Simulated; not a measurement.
# Layer-resolved density of states of 1T-SiTe₂ monolayer

The density of states of 1T-SiTe₂ monolayer, projected onto the atoms of each layer (PBE-D3(BJ), 18 × 18 k-points in the plane). Symbols along the top name the layers, the dashed line is the Fermi level. The brightest or darkest 1 % of values share one colour.

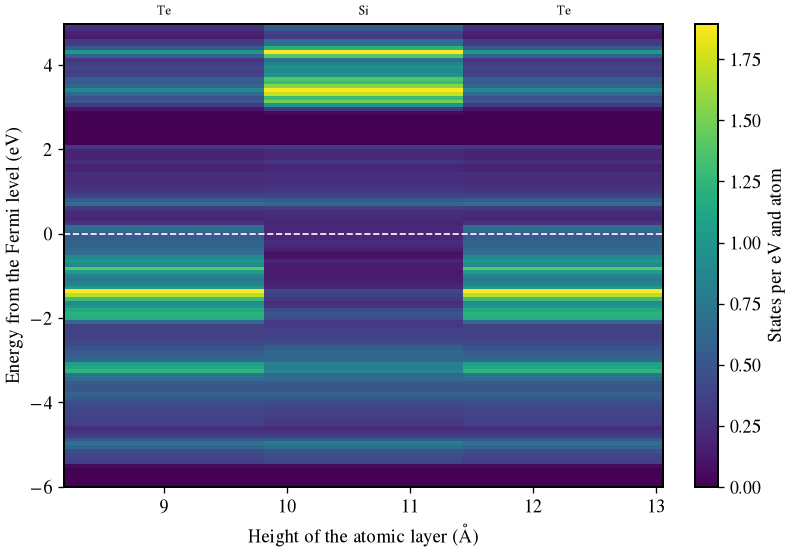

Within 1 eV of the Fermi level the Te layers at 9.0 and 12.2 Å have the most states, 0.61 per eV and atom, and the Si layer at 10.6 Å the fewest, 0.24. Spin–orbit coupling is left out. Whether such a sheet can be made isn't tested here.

Values given without a source come from calculations.

Cost of the run (SCF, bands and DOS, PBE-D3(BJ), SiTe2, 3 atoms, k-mesh 18×18×1, cutoff 420 eV): 15 s of wall time on 2 threads of Intel Xeon Platinum 8488C (Sapphire Rapids), shared host.
